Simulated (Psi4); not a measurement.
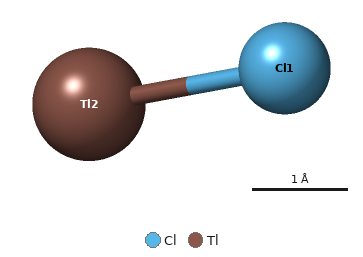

The structure (ball-and-stick view, seen at a tilt; atoms are numbered from 1 in the order of the input). Sticks mark near contacts. Bond lengths as drawn: Cl–Tl 2.48 Å.

TlCl: single-point calculation

TlCl, computed with PBE0/def2-TZVPP, RKS, core potentials def2 (Psi4 1.11).

Input (run.py)
```python
import numpy as np
from ase.calculators.psi4 import Psi4
from ase import Atoms

mol = Atoms(['Cl', 'Tl'], positions=[
    [0.000000, 0.000000, 0.000000],
    [0.000000, 0.000000, 2.484826],
])
calc = Psi4(atoms=mol, method='pbe0', basis='def2-TZVPP', memory='1600MB', num_threads=1, charge=0, multiplicity=1, label='cltl')
calc.psi4.set_options({'puream': True, 'e_convergence': 1e-09, 'd_convergence': 1e-08, 'scf_type': 'pk', 'dft_radial_points': 99, 'dft_spherical_points': 590})
mol.calc = calc

print(f'energy: {mol.get_potential_energy():.6f} eV')
```

Command:
```bash
python run.py
```

The program's output
```
=> Loading Basis Set <=

    Name: DEF2-TZVPP
    Role: ORBITAL
    Keyword: BASIS

    !!!  WARNING: ECP capability is in beta. Please check occupations closely.  !!!

         ---------------------------------------------------------
                                   SCF
                              RKS Reference
                        1 Threads,   1525 MiB Core
         ---------------------------------------------------------

  ==> Geometry <==

    Molecular point group: c1
    Full point group: C_inf_v

    Geometry (in Angstrom), charge = 0, multiplicity = 1:

       Center              X                  Y                   Z               Mass
    ------------   -----------------  -----------------  -----------------  -----------------
         CL           0.000000000000     0.000000000000    -2.122692440103    34.968852682000
         TL           0.000000000000     0.000000000000     0.362133559897   204.974427800000

  Running in c1 symmetry.

  Rotational constants: A = ************  B =      0.09140  C =      0.09140 [cm^-1]
  Rotational constants: A = ************  B =   2740.01386  C =   2740.01386 [MHz]
  Nuclear repulsion =   76.027965020162384

  Charge       = 0
  Multiplicity = 1
  Electrons    = 38
  Nalpha       = 19
  Nbeta        = 19

  ==> Algorithm <==

  SCF Algorithm Type is PK.
  DIIS enabled.
  MOM disabled.
  Fractional occupation disabled.
  Guess Type is SAD.
  Energy threshold   = 1.00e-09
  Density threshold  = 1.00e-08
  Integral threshold = 1.00e-12

  ==> Primary Basis <==

  Basis Set: DEF2-TZVPP
    Blend: DEF2-TZVPP
    Number of shells: 30
    Number of basis functions: 92
    Number of Cartesian functions: 107
    Spherical Harmonics?: true
    Max angular momentum: 3

  Core potential: DEF2-TZVPP
    Number of shells: 4
    Number of ECP primitives: 26
    Number of ECP core electrons: 60
    Max angular momentum: 3

  ==> DFT Potential <==

   => LibXC <=

    Version 7.1.2

   => Composite Functional: PBE0 <=

    PBE0 Hyb-GGA Exchange-Correlation Functional

    Deriv               =              1
    GGA                 =           TRUE
    Meta                =          FALSE

    Exchange Hybrid     =           TRUE
    MP2 Hybrid          =          FALSE

   => Exchange Functionals <=

    0.7500   Perdew, Burke & Ernzerhof

   => Exact (HF) Exchange <=

    0.2500               HF

   => Correlation Functionals <=

    1.0000   Perdew, Burke & Ernzerhof

   => LibXC Density Thresholds  <==

    XC_HYB_GGA_XC_PBEH:  1.00E-15

   => Molecular Quadrature <=

    Radial Scheme          =       TREUTLER
    Pruning Scheme         =           NONE
    Nuclear Scheme         =       TREUTLER

    Blocking Scheme        =         OCTREE
    BS radius alpha        =              1
    Pruning alpha          =              1
    Radial Points          =             99
    Spherical Points       =            590
    Total Points           =         108977
    Total Blocks           =            955
    Max Points             =            255
    Max Functions          =             87
    Weights Tolerance      =       1.00E-15

  ==> Integral Setup <==

  Using in-core PK algorithm.
   Calculation information:
      Number of atoms:                   2
      Number of AO shells:              30
      Number of primitives:             56
      Number of atomic orbitals:       107
      Number of basis functions:        92

      Integral cutoff                 1.00e-12
      Number of threads:                 1

  Performing in-core PK
  Using 18305562 doubles for integral storage.
  We computed 98385 shell quartets total.
  Whereas there are 108345 unique shell quartets.

  ==> DiskJK: Disk-Based J/K Matrices <==

    J tasked:                  Yes
    K tasked:                  Yes
    wK tasked:                  No
    Memory [MiB]:              921
    Schwarz Cutoff:          1E-12

  Cached 100.0% of DFT collocation blocks in 0.218 [GiB].

  Minimum eigenvalue in the overlap matrix is 1.0059301265E-02.
  Reciprocal condition number of the overlap matrix is 2.6636640252E-03.
    Using symmetric orthogonalization.

  ==> Pre-Iterations <==

  SCF Guess: Superposition of Atomic Densities via on-the-fly atomic UHF (no occupation information).

   -------------------------
    Irrep   Nso     Nmo
   -------------------------
     A         92      92
   -------------------------
    Total      92      92
   -------------------------

  ==> Iterations <==

                        Total Energy        Delta E     RMS |[F,P]|

   @RKS iter SAD:  -631.58629627562220   -6.31586e+02   0.00000e+00
   @RKS iter   1:  -632.52984061135248   -9.43544e-01   5.91951e-03 DIIS/ADIIS
   @RKS iter   2:  -632.52676022113098    3.08039e-03   6.25263e-03 DIIS/ADIIS
   @RKS iter   3:  -632.65391468914981   -1.27154e-01   9.92712e-04 DIIS/ADIIS
   @RKS iter   4:  -632.65744777638201   -3.53309e-03   1.79890e-04 DIIS/ADIIS
   @RKS iter   5:  -632.65753865592239   -9.08795e-05   5.56733e-05 DIIS
   @RKS iter   6:  -632.65754544987476   -6.79395e-06   1.68910e-05 DIIS
   @RKS iter   7:  -632.65754708236898   -1.63249e-06   2.33506e-06 DIIS
   @RKS iter   8:  -632.65754710001056   -1.76416e-08   4.74890e-07 DIIS
   @RKS iter   9:  -632.65754710082319   -8.12634e-10   8.39438e-08 DIIS
   @RKS iter  10:  -632.65754710085048   -2.72848e-11   2.76275e-08 DIIS
   @RKS iter  11:  -632.65754710085184   -1.36424e-12   8.18269e-09 DIIS
  Energy and wave function converged.

  ==> Post-Iterations <==

   Electrons on quadrature grid:
      Ntotal   =   38.0000004504 ; deviation = 4.504e-07

    Orbital Energies [Eh]
    ---------------------

    Doubly Occupied:

       1A   -101.638212     2A     -9.464330     3A     -7.194235
       4A     -7.192194     5A     -7.192194     6A     -5.063643
       7A     -3.029587     8A     -3.029587     9A     -3.022197
      10A     -0.776304    11A     -0.671182    12A     -0.671182
      13A     -0.664913    14A     -0.664913    15A     -0.657994
      16A     -0.420071    17A     -0.290492    18A     -0.290492
      19A     -0.274563

    Virtual:

      20A     -0.063933    21A     -0.063933    22A     -0.002165
      23A      0.083113    24A      0.083113    25A      0.108472
      26A      0.164067    27A      0.165551    28A      0.165551
      29A      0.191561    30A      0.191561    31A      0.220094
      32A      0.374570    33A      0.415399    34A      0.415399
      35A      0.476422    36A      0.476422    37A      0.485011
      38A      0.501091    39A      0.501091    40A      0.569218
      41A      0.569218    42A      0.673531    43A      0.685985
      44A      0.685985    45A      0.706077    46A      0.706077
      47A      0.817669    48A      0.833024    49A      0.833024
      50A      0.835062    51A      0.835063    52A      0.871216
      53A      0.871216    54A      0.911405    55A      1.203241
      56A      1.793252    57A      1.793254    58A      1.877393
      59A      1.877393    60A      1.912255    61A      2.053804
      62A      2.053804    63A      2.073716    64A      2.073716
      65A      2.079199    66A      2.079199    67A      2.148998
      68A      2.148998    69A      2.188394    70A      2.200999
      71A      2.200999    72A      2.285598    73A      2.301832
      74A      2.301832    75A      2.379873    76A      2.387292
      77A      2.387292    78A      2.928124    79A      8.123057
      80A      8.123058    81A      8.187610    82A      8.187610
      83A      8.254532    84A     10.810554    85A     10.810554
      86A     10.930085    87A     24.910470    88A     34.785953
      89A     35.744060    90A     35.744060    91A     35.909842
      92A    129.223431

    Final Occupation by Irrep:
              A
    DOCC [    19 ]
    NA   [    19 ]
    NB   [    19 ]

  @RKS Final Energy:  -632.65754710085184

   => Energetics <=

    Nuclear Repulsion Energy =             76.0279650201623838
    One-Electron Energy =               -1089.9268635526063917
    Two-Electron Energy =                 413.9556654916094089
    DFT Exchange-Correlation Energy =     -32.7143140600171662
    Empirical Dispersion Energy =           0.0000000000000000
    VV10 Nonlocal Energy =                  0.0000000000000000
    Total Energy =                       -632.6575471008518434

Computation Completed

Properties will be evaluated at   0.000000,   0.000000,   0.000000 [a0]

Properties computed using the SCF density matrix

 Multipole Moments:

 ------------------------------------------------------------------------------------
     Multipole            Electronic (a.u.)      Nuclear  (a.u.)        Total (a.u.)
 ------------------------------------------------------------------------------------

 L = 1.  Multiply by 2.5417464519 to convert [e a0] to [Debye]
 Dipole X            :          0.0000000            0.0000000            0.0000000
 Dipole Y            :         -0.0000000            0.0000000           -0.0000000
 Dipole Z            :         55.5419681          -53.8212269            1.7207412
 Magnitude           :                                                    1.7207412

 ------------------------------------------------------------------------------------

	total time  =          9 seconds =       0.15 minutes
```

Standard output
```
energy: -17215.488735 eV
```

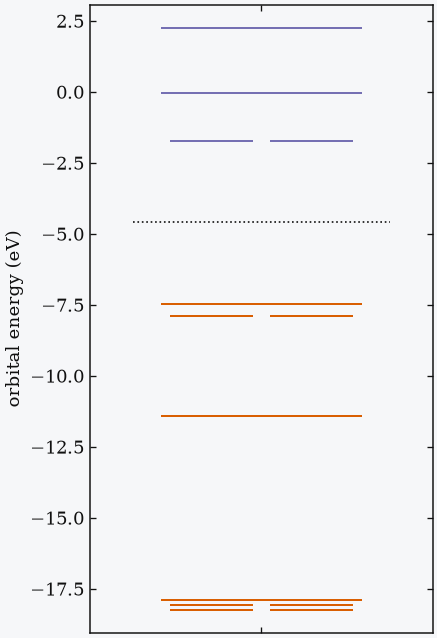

Orbital energies near the frontier; the dotted line parts filled from empty levels, and levels within 0.02 eV of each other stand side by side. Highest filled −7.47 eV, lowest empty −1.74 eV, 5.73 eV apart.

Results in brief

| quantity | value |
| --- | --- |
| outcome | converged |
| total energy | −632.657547 hartree |
| basis functions | 92 |
| HOMO | −7.47 eV |
| LUMO | −1.74 eV |
| dipole moment | 4.37 D |
| hardware | 1 thread of Intel Xeon @ 2.50GHz (Skylake/Cascade Lake), 12 GiB of memory available, shared host |
| wall time | 12 s |
| peak memory | 0.6 GiB |
